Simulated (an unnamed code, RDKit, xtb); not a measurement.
# C5H10B2O: ranking a sample of isomers

A sample of isomers of C5H10B2O is drawn. Aim: find which of them has the lowest free energy at 298.15 K, then its properties. The sample is small against all isomers, and the most stable one of this formula need not be in it.

The funnel: GFN2-xTB relaxations, single points with a density functional, relaxations at B3LYP/def2-SVP, harmonic vibrations (at GFN2-xTB), and a last energy at a higher level. All values are calculated.

## Step 1: Candidates

Isomers were taken from a list of plausible structures; this is a sample, not all of them. That gives 14 candidates.

```tsv
label	SMILES	spin
c072	BOB(C#CC)CC	singlet
c149	BOBC1CC=CC1	singlet
c161	B[C@H](BOCC)C#C	singlet
c182	BCCB(C#C)OC	singlet
c200	COBBC1=CCC1	singlet
c294	C=CBOBC(=C)C	singlet
c327	CC1=CCOBCB1	singlet
c391	BOBC(C)(C)C#C	singlet
c398	CC#CBOBCC	singlet
c877	BOB[C@H](C)C#CC	singlet
c887	B/C=C1\CBOCC1	singlet
c900	C#CBOBC(C)C	singlet
c979	BOB/C=C\CC=C	singlet
c996	C=CBOB/C=C/C	singlet
```

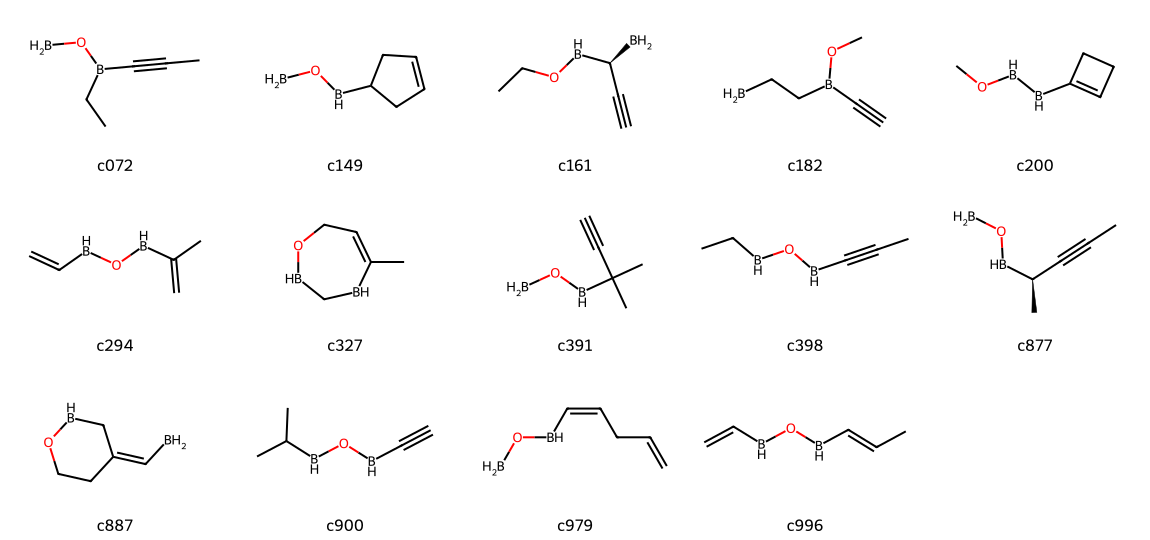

Structural formulas of the candidates.

Candidates are built by distance geometry, with a force field where one applies, in up to four conformers (letters a to d).

## Step 2: First filter: tight binding

All 49 starts are relaxed the same way. One of them, c398c (taken from a list of plausible isomers, embedded by distance geometry and UFF), in full:

start.xyz reads:

```xyz
18
c398c
C      4.363063     0.431477    -0.219247
C      3.046464    -0.012847    -0.833052
C      2.041966    -0.338881    -1.260708
C     -2.540915     0.017289    -1.548540
C     -2.526716     1.408024    -2.072041
B      0.694504    -0.781444    -1.939146
B     -1.229888    -0.290649    -0.715125
O     -0.342460    -1.391598    -1.041648
H      4.138470     0.871877     0.821158
H      4.834071     1.167779    -0.848006
H      4.986600    -0.467937    -0.069372
H      0.515827    -0.674352    -3.077555
H     -1.049155     0.245182     0.318367
H     -3.454878    -0.133925    -0.909954
H     -2.625702    -0.681215    -2.409749
H     -2.516041     2.167848    -1.224857
H     -1.646270     1.606873    -2.789972
H     -3.446225     1.590420    -2.674245
```

Command:

```
$ xtb start.xyz --gfn 2 --opt
```

What it wrote (excerpt; [...] marks lines left out):

```text
* xtb version 6.7.1
[...]
          :  # basis functions                  42          :
[...]
          :  # electrons                        42          :
[...]
          :  Hamiltonian                  GFN2-xTB          :
[...]
          :  net charge                          0          :
          :  unpaired electrons                  0          :
[...]
   *** convergence criteria satisfied after 12 iterations ***
[...]
   *** GEOMETRY OPTIMIZATION CONVERGED AFTER 74 ITERATIONS ***
[...]
   *** convergence criteria satisfied after 3 iterations ***
[...]
         ::                     SUMMARY                     ::
         :::::::::::::::::::::::::::::::::::::::::::::::::::::
         :: total energy             -22.369334246937 Eh    ::
         :: gradient norm              0.000538982243 Eh/a0 ::
         :: HOMO-LUMO gap              4.504688857467 eV    ::
         ::.................................................::
         :: SCC energy               -22.740607655639 Eh    ::
         :: -> isotropic ES            0.056885715697 Eh    ::
         :: -> anisotropic ES          0.007552883118 Eh    ::
         :: -> anisotropic XC          0.010557992492 Eh    ::
         :: -> dispersion             -0.009614502475 Eh    ::
         :: repulsion energy           0.371273408702 Eh    ::
         :: add. restraining           0.000000000000 Eh    ::
         :: total charge               0.000000000000 e     ::
         :::::::::::::::::::::::::::::::::::::::::::::::::::::
[...]
        21        2.0000           -0.3842978             -10.4573 (HOMO)
        22                         -0.2187535              -5.9526 (LUMO)
[...]
     #   Z          covCN         q      C6AA      α(0)
     1   6          3.753    -0.089    22.256     6.727
     2   6          1.960    -0.029    31.853     9.114
     3   6          1.885    -0.139    35.036     9.560
     4   6          3.718    -0.140    23.318     6.898
     5   6          3.749    -0.097    22.424     6.754
     6   5          2.629     0.309    17.206     7.009
     7   5          2.621     0.306    17.289     7.034
     8   8          1.577    -0.240    18.031     5.730
     9   1          0.925     0.052     2.291     2.367
    10   1          0.925     0.056     2.252     2.347
    11   1          0.925     0.055     2.259     2.350
    12   1          0.934    -0.092     5.293     3.597
    13   1          0.934    -0.100     5.572     3.691
    14   1          0.924     0.033     2.551     2.498
[...]
     #   Z sym  total        # sym  WBO       # sym  WBO       # sym  WBO
 ---------------------------------------------------------------------------
     1   6      3.996 --     2      1.068     9      0.966    11      0.962
                            10      0.961
     2   6      3.968 --     3      2.790     1      1.068
     3   6      3.956 --     2      2.790     6      1.020
     4   6      3.974 --     5      1.022     7      0.972    14      0.964
                            15      0.961
     5   6      3.998 --     4      1.022    16      0.989    17      0.989
                            18      0.988
     6   5      3.379 --     8      1.269     3      1.020    12      0.931
     7   5      3.366 --     8      1.324     4      0.972    13      0.938
     8   8      2.670 --     7      1.324     6      1.269
     9   1      0.997 --     1      0.966
    10   1      0.995 --     1      0.961
[...]
molecular dipole:
                 x           y           z       tot (Debye)
 q only:        0.273       0.157       0.141
   full:        0.286       0.300       0.163       1.133
molecular quadrupole (traceless):
[...]
          | TOTAL ENERGY              -22.369334246937 Eh   |
          | GRADIENT NORM               0.000538982243 Eh/α |
          | HOMO-LUMO GAP               4.504688857467 eV   |
           -------------------------------------------------
[...]
```

## Step 3: Distinct minima at GFN2-xTB

49 of the 49 relaxations converged; 8 ended on a minimum already found. 41 distinct structures remain, the lowest 22 here:

```tsv
label	start	SMILES after	spin	energy (kcal/mol)
c149c	drawn	BOBC1CC=CC1	singlet	0.0
c149d	drawn	BOBC1CC=CC1	singlet	0.3
c149b	drawn	BOBC1CC=CC1	singlet	0.4
c149a	drawn	BOBC1CC=CC1	singlet	0.5
c877d	drawn	BOB[C@H](C)C#CC	singlet	24.6
c877b	drawn	BOB[C@H](C)C#CC	singlet	24.8
c398c	drawn	CC#CBOBCC	singlet	25.0
c877c	drawn	BOB[C@H](C)C#CC	singlet	25.0
c072c	drawn	BOB(C#CC)CC	singlet	25.2
c877a	drawn	BOB[C@H](C)C#CC	singlet	25.3
c072d	drawn	BOB(C#CC)CC	singlet	25.6
c398d	drawn	CC#CBOBCC	singlet	25.7
c398b	drawn	CC#CBOBCC	singlet	25.8
c072a	drawn	BOB(C#CC)CC	singlet	25.9
c398a	drawn	CC#CBOBCC	singlet	25.9
c979c	drawn	BOB/C=C\CC=C	singlet	27.4
c979b	drawn	BOB/C=C\CC=C	singlet	27.5
c979a	drawn	BOB/C=C\CC=C	singlet	27.5
c979d	drawn	BOB/C=C\CC=C	singlet	27.6
c391b	drawn	BOBC(C)(C)C#C	singlet	30.6
c391a	drawn	BOBC(C)(C)C#C	singlet	30.7
c996d	drawn	C=CBOB/C=C/C	singlet	30.9
```

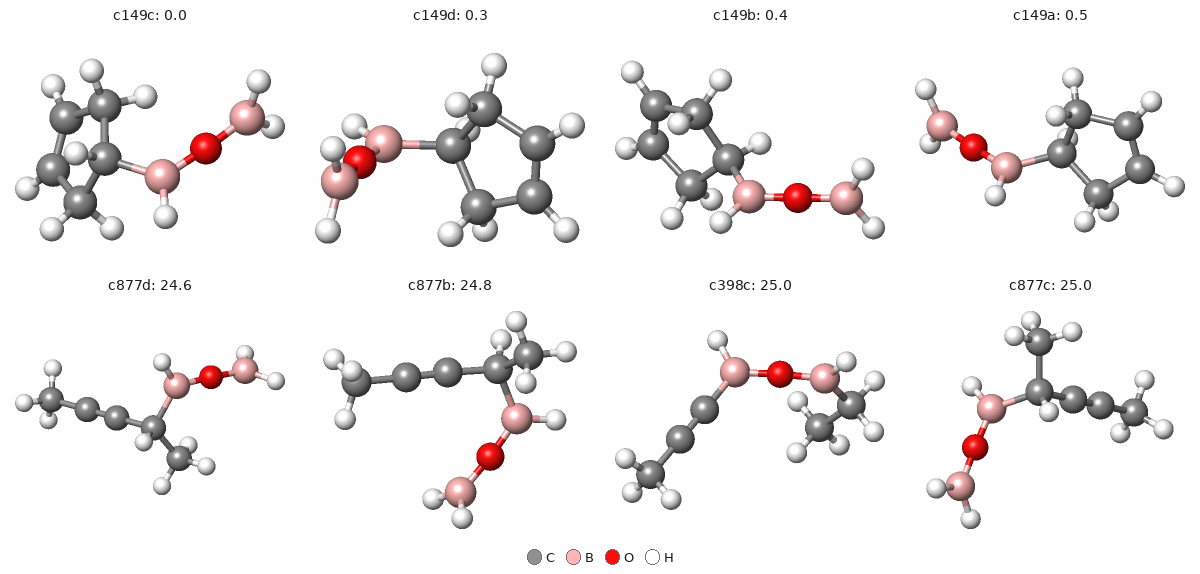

The 8 lowest minima that did not fall apart, with their GFN2-xTB energies in kcal/mol.

## Step 4: Single points on the low minima

A choice of the minima (the low ones first, few conformers of a pattern, up to a cap) and the lowest that fell apart get a single point at r2SCAN-D4/def2-SVP on the tight-binding geometry, and one at HF/STO-3G for comparison. The lowest singlets are also tried as triplets at the same geometry (label ending in t). Within 30 kcal/mol but not screened, among others: c149b, c149a, c877c, c877a, c398b, c072a, c398a, c979a, c979d. The first, c149c:

input.yaml reads:

```yaml
crystal:
  periodic: [false, false, false]
  atoms:
    - {symbol: C, position_ang: [0.815725, 0.298523, -0.428322]}
    - {symbol: C, position_ang: [-0.146157, 1.503753, -0.511249]}
    - {symbol: C, position_ang: [-1.509009, 0.880816, -0.545421]}
    - {symbol: C, position_ang: [-1.453826, -0.426009, -0.728107]}
    - {symbol: C, position_ang: [-0.044604, -0.921107, -0.851724]}
    - {symbol: B, position_ang: [2.556237, 2.551047, -2.706558]}
    - {symbol: B, position_ang: [2.170477, 0.420987, -1.282369]}
    - {symbol: O, position_ang: [2.411813, 1.469203, -2.006908]}
    - {symbol: H, position_ang: [3.103980, 3.482519, -2.231483]}
    - {symbol: H, position_ang: [2.150312, 2.585116, -3.814743]}
    - {symbol: H, position_ang: [2.955600, -0.462255, -1.268375]}
    - {symbol: H, position_ang: [1.076317, 0.153065, 0.625358]}
    - {symbol: H, position_ang: [0.017783, 2.088442, -1.423415]}
    - {symbol: H, position_ang: [-0.025476, 2.183914, 0.334087]}
    - {symbol: H, position_ang: [-2.402248, 1.475159, -0.451888]}
    - {symbol: H, position_ang: [-2.292662, -1.095954, -0.813301]}
    - {symbol: H, position_ang: [0.153599, -1.215395, -1.887160]}
    - {symbol: H, position_ang: [0.146592, -1.792853, -0.224536]}
basis:
  gaussian: {orbitals: def2-SVP}
hamiltonian: {xc: r2scan, dispersion: d4}
scf: {lower_state_search: "off"}
```

Command:

```
$ dft run input.yaml --threads 4 --pin off --max-ram 7830MiB --events-out events.jsonl --progress --plain --runs-dir runs
```

What it wrote (excerpt; [...] marks lines left out):

```text
Warning: RAYON_NUM_THREADS=4 ignored (pool sized by the plan → 4); use --threads N
Functional definition: r2SCAN
  name "r2SCAN"
[...]
1821 factors; their error is unknown
[...]
mean field -8736.98943528 eV, -321.0784396025 hartree, gradient 5.4e-6 eV, S^2 0.000000; 0 other end points of the search recorded, 0 dependent functions left out
reference -8736.98944888 eV, -321.0784401021 hartree; 29, 29 occupied and 133, 133 virtual orbitals, 1821 factors
Total energy: -8737.10455914 eV, -321.0826703261 hartree
Checks for a lower state left out: stability, starts, cluster_reference, orbital_swaps, neighbouring_geometries, increment
```

Run time: 2.4 s. Hardware: 4 threads of Arm Neoverse V1, shared host; peak memory 0.22 GiB.

Relative energies in kcal/mol, each column from its lowest structure that stays in one piece:

```tsv
label	SMILES	spin	GFN2-xTB	HF/STO-3G	r2SCAN-D4/def2-SVP
c149c	BOBC1CC=CC1	singlet	0.0	0.0	0.0
c149d	BOBC1CC=CC1	singlet	0.3	0.6	0.4
c398c	CC#CBOBCC	singlet	25.0	16.2	6.2
c072c	BOB(C#CC)CC	singlet	25.2	16.8	7.2
c398d	CC#CBOBCC	singlet	25.7	16.5	7.6
c072d	BOB(C#CC)CC	singlet	25.6	17.4	7.7
c979c	BOB/C=C\CC=C	singlet	27.4	43.7	16.3
c979b	BOB/C=C\CC=C	singlet	27.5	44.0	16.7
c877b	BOB[C@H](C)C#CC	singlet	24.8	34.1	25.4
c877d	BOB[C@H](C)C#CC	singlet	24.6	34.6	25.8
c149ct	BOBC1CC=CC1	triplet	–	–	95.8
c398ct	CC#CBOBCC	triplet	–	–	104.7
```

Measured from c149c, GFN2-xTB misplaces c398c by 19 kcal/mol against r2SCAN-D4/def2-SVP, so minima dropped on its energies alone could hide the lowest isomer.

## Step 5: Relaxing the best candidates

4 candidates are relaxed at B3LYP/def2-SVP (chosen among the lowest in one piece, one conformer a pattern). The first, c149c:

input.yaml, as its differences from that of step 4:

```diff
@@ -23,3 +23,4 @@
   gaussian: {orbitals: def2-SVP}
-hamiltonian: {xc: r2scan, dispersion: d4}
+hamiltonian: {xc: {name: B3LYP}}
 scf: {lower_state_search: "off"}
+relax: {f_tol: 0.006}
```

Command:

```
$ dft run input.yaml --threads 4 --pin off --max-ram 7830MiB --events-out events.jsonl --progress --plain --runs-dir runs
```

What it wrote (excerpt; [...] marks lines left out):

```text
Warning: RAYON_NUM_THREADS=4 ignored (pool sized by the plan → 4); use --threads N
[...]
Functional definition: B3LYP
  name "B3LYP"
[...]
1855 factors; integrals over basis functions are off by at most 4.2e-4 eV
[...]
mean field -8742.80191769 eV, -321.2920443911 hartree, gradient 2.1e-6 eV, S^2 0.000000; 0 other end points of the search recorded, 0 dependent functions left out
[...]
reference -8742.80222509 eV, -321.2920556879 hartree; 29, 29 occupied and 133, 133 virtual orbitals, 1855 factors
relax step   1: F+E_penalty+E_count = -8742.80191769 eV  Δ(F+E_penalty+E_count) = +0.000e0 eV  max|allowed force component| = 1.718e0 eV/Å  Δτ_max = 0.0000 Å  (16 SCF iters, accepted)
[...]
relax step   7: F+E_penalty+E_count = -8743.00088462 eV  Δ(F+E_penalty+E_count) = -2.058e-4 eV  max|allowed force component| = 7.909e-2 eV/Å  Δτ_max = 0.0144 Å  (20 SCF iters, accepted)
[...]
Atom 9 at     2.429680     2.718488    -3.865564 Å, force    -0.000117     0.000575     0.001290 eV/Å
Atom 10 at     2.900849    -0.487756    -1.351432 Å, force    -0.001369     0.003633    -0.000532 eV/Å
Atom 11 at     1.083798     0.216790     0.543823 Å, force     0.000187     0.000023    -0.001030 eV/Å
Atom 12 at    -0.184922     2.060846    -1.534738 Å, force     0.000055    -0.000939     0.001398 eV/Å
Atom 13 at    -0.063025     2.257510     0.212702 Å, force     0.000166    -0.000744     0.000169 eV/Å
Atom 14 at    -2.519535     1.374162    -0.304736 Å, force    -0.000349    -0.000078    -0.000258 eV/Å
Atom 15 at    -2.336641    -1.194558    -0.593199 Å, force    -0.000778     0.000240     0.000173 eV/Å
Atom 16 at     0.046296    -1.274087    -1.899165 Å, force     0.000269     0.000267     0.001034 eV/Å
Atom 17 at     0.229858    -1.815096    -0.232207 Å, force    -0.000657     0.000818     0.000470 eV/Å
Dipole moment:    -0.087931    -0.062918     0.087492 e Å
Checks for a lower state left out: stability, starts, cluster_reference, orbital_swaps, neighbouring_geometries, increment
```

It took 75 s on 4 threads of Arm Neoverse V1, shared host; peak memory 0.48 GiB.

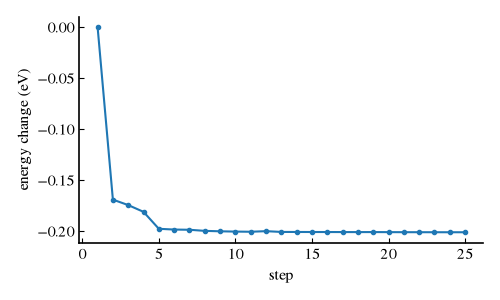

Energy along the run, all evaluated steps.

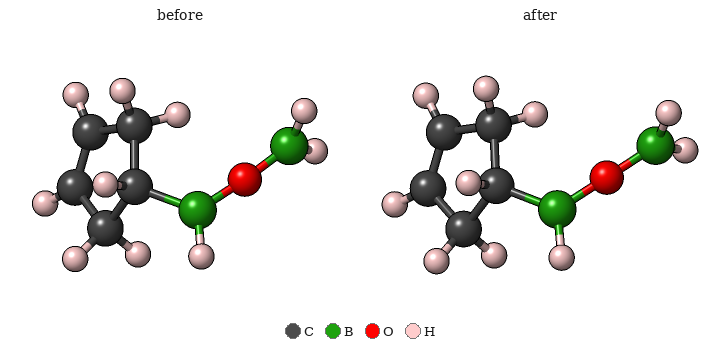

Before and after, at one scale.

After the run. Some bond lengths: C1–C2 1.553 Å, C2–C3 1.511 Å, C3–C4 1.338 Å, C1–C5 1.566 Å, C4–C5 1.511 Å, C1–B7 1.574 Å, B6–O8 1.335 Å, B7–O8 1.344 Å, B6–H9 1.209 Å, B6–H10 1.209 Å, B7–H11 1.212 Å, C1–H12 1.109 Å, C2–H13 1.108 Å, C2–H14 1.104 Å, C3–H15 1.094 Å, C4–H16 1.094 Å. Some angles: C1–C2–C3 103.5°, C2–C1–C5 105.2°, C2–C1–B7 119.0°, C5–C1–B7 113.6°, C2–C3–C4 112.1°, C3–C4–C5 112.2°, C1–C5–C4 103.1°, C1–B7–O8 122.2°, B6–O8–B7 179.5°, C1–C2–H13 112.4°.

## Step 6: The relaxed candidates

```tsv
label	spin	r2SCAN-D4/def2-SVP (kcal/mol)	B3LYP/def2-SVP, relaxed (kcal/mol)	time
c149c	singlet	0.0	0.0	75 s
c398c	singlet	6.2	2.2	45 s
c072c	singlet	7.2	3.4	41 s
c979c	singlet	16.3	11.3	71 s
```

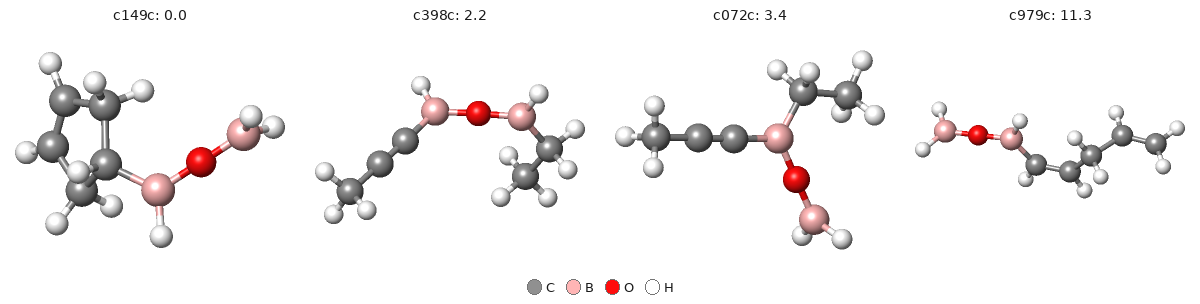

The relaxed structures, with energies at B3LYP/def2-SVP in kcal/mol.

## Step 7: Harmonic analysis of the finalists

The lowest few in one piece go on as finalists. In this search the thermal terms come from GFN2-xTB at its own nearest minimum. The first, c149c:

start.xyz reads:

```xyz
18
c149c
C      0.769272     0.330776    -0.513006
C     -0.242124     1.507337    -0.576631
C     -1.584901     0.825397    -0.450177
C     -1.490846    -0.501372    -0.597100
C     -0.069714    -0.948921    -0.846012
B      2.768383     2.633691    -2.708171
B      2.112361     0.432981    -1.328000
O      2.446381     1.534671    -2.022370
H      3.389284     3.508113    -2.150129
H      2.429680     2.718488    -3.865564
H      2.900849    -0.487756    -1.351432
H      1.083798     0.216790     0.543823
H     -0.184922     2.060846    -1.534738
H     -0.063025     2.257510     0.212702
H     -2.519535     1.374162    -0.304736
H     -2.336641    -1.194558    -0.593199
H      0.046296    -1.274087    -1.899165
H      0.229858    -1.815096    -0.232207
```

Command:

```
$ xtb start.xyz --gfn 2 --ohess tight
```

What it wrote (excerpt; [...] marks lines left out):

```text
* xtb version 6.7.1
[...]
          :  # basis functions                  42          :
[...]
          :  # electrons                        42          :
[...]
          :  Hamiltonian                  GFN2-xTB          :
[...]
          :  net charge                          0          :
          :  unpaired electrons                  0          :
[...]
   *** convergence criteria satisfied after 12 iterations ***
[...]
   *** GEOMETRY OPTIMIZATION CONVERGED AFTER 22 ITERATIONS ***
[...]
   *** convergence criteria satisfied after 3 iterations ***
[...]
         ::                     SUMMARY                     ::
         :::::::::::::::::::::::::::::::::::::::::::::::::::::
         :: total energy             -22.409090494610 Eh    ::
         :: gradient norm              0.000161932289 Eh/a0 ::
         :: HOMO-LUMO gap              4.790838762555 eV    ::
         ::.................................................::
         :: SCC energy               -22.724415781369 Eh    ::
         :: -> isotropic ES            0.052877981245 Eh    ::
         :: -> anisotropic ES          0.007618695849 Eh    ::
         :: -> anisotropic XC          0.008138998815 Eh    ::
         :: -> dispersion             -0.011925683181 Eh    ::
         :: repulsion energy           0.315325286759 Eh    ::
         :: add. restraining           0.000000000000 Eh    ::
         :: total charge               0.000000000000 e     ::
         :::::::::::::::::::::::::::::::::::::::::::::::::::::
[...]
        21        2.0000           -0.3764976             -10.2450 (HOMO)
        22                         -0.2004374              -5.4542 (LUMO)
[...]
molecular dipole:
                 x           y           z       tot (Debye)
 q only:        0.120      -0.064       0.048
   full:        0.050      -0.071       0.079       0.299
molecular quadrupole (traceless):
[...]
          | TOTAL ENERGY              -22.409090494610 Eh   |
          | TOTAL ENTHALPY            -22.256642367938 Eh   |
          | TOTAL FREE ENERGY         -22.299839191099 Eh   |
          | GRADIENT NORM               0.000161927183 Eh/α |
[...]
```

## Step 8: Thermal terms of the finalists

As xtb prints them, at 298.15 K, with its own treatment of low modes:

```tsv
label	SMILES	spin	lowest mode (cm⁻¹)	zero-point (kcal/mol)	G − E (kcal/mol)
c149c	BOBC1CC=CC1	singlet	24	89.6	68.6
c398c	CC#CBOBCC	singlet	10i	88.5	65.2
c072c	BOB(C#CC)CC	singlet	13	88.2	65.0
c979c	BOB/C=C\CC=C	singlet	18	87.6	65.3
```

c398c keeps an imaginary mode, a small one that points to a nearly free motion; the harmonic terms are rough for it.

## Step 9: Energies at the top level

Single points at CCSD(T)/def2-SVP + MP2/def2-TZVPP - MP2/def2-SVP on the refined geometries decide the order.

c149c, CCSD(T)/def2-SVP:

input.yaml reads:

```yaml
crystal:
  periodic: [false, false, false]
  atoms:
    - symbol: C
      position_ang: [0.769272, 0.330776, -0.513006]
    - symbol: C
      position_ang: [-0.242124, 1.507337, -0.576631]
    - symbol: C
      position_ang: [-1.584901, 0.825397, -0.450177]
    - symbol: C
      position_ang: [-1.490846, -0.501372, -0.597100]
    - symbol: C
      position_ang: [-0.069714, -0.948921, -0.846012]
    - symbol: B
      position_ang: [2.768383, 2.633691, -2.708171]
    - symbol: B
      position_ang: [2.112361, 0.432981, -1.328000]
    - symbol: O
      position_ang: [2.446381, 1.534671, -2.022370]
    - symbol: H
      position_ang: [3.389284, 3.508113, -2.150129]
    - symbol: H
      position_ang: [2.429680, 2.718488, -3.865564]
    - symbol: H
      position_ang: [2.900849, -0.487756, -1.351432]
    - symbol: H
      position_ang: [1.083798, 0.216790, 0.543823]
    - symbol: H
      position_ang: [-0.184922, 2.060846, -1.534738]
    - symbol: H
      position_ang: [-0.063025, 2.257510, 0.212702]
    - symbol: H
      position_ang: [-2.519535, 1.374162, -0.304736]
    - symbol: H
      position_ang: [-2.336641, -1.194558, -0.593199]
    - symbol: H
      position_ang: [0.046296, -1.274087, -1.899165]
    - symbol: H
      position_ang: [0.229858, -1.815096, -0.232207]
basis:
  gaussian:
    orbitals: def2-SVP
correlation:
  method: ccsd_t
  frozen_orbitals: {B: 1, O: 1, C: 1, H: 0}
```

Command:

```
$ dft run input.yaml --threads 4 --pin off --max-ram 7830MiB --events-out events.jsonl --progress --plain --runs-dir runs
```

What it wrote (excerpt; [...] marks lines left out):

```text
Warning: RAYON_NUM_THREADS=4 ignored (pool sized by the plan → 4); use --threads N
Functional definition: HF
  name "HF"
[...]
1661 factors; integrals over basis functions are off by at most 1.4e-3 eV
[...]
mean field -8686.29109296 eV, -319.2153098867 hartree, gradient 1.2e-6 eV, S^2 0.000000; 0 other end points of the search recorded, 0 dependent functions left out
8 core orbitals not correlated: weight in the atoms' cores, before any rotation towards them, 1.000 or more for the frozen orbitals, at most 0.000 for the correlated occupied ones
reference -8686.29109296 eV, -319.2153098867 hartree; 21, 21 occupied and 133, 133 virtual orbitals, 1661 factors
second order -27.83566345 eV of doubles, -0.00000000 eV of singles
cycle   1  -28.94995853 eV  change    -1.1e0 eV  update   1.3e-1
[...]
cycle   9  -29.92877062 eV  change   -1.4e-5 eV  update   3.1e-5
perturbative correction -1.01780980 eV, -0.0374038201 hartree
Total energy: -8717.23767338 eV, -320.3525757408 hartree
```

Wall time 59 s (4 threads of Arm Neoverse V1, shared host); peak memory 1.9 GiB.

(Continued in part 2 of 2.)
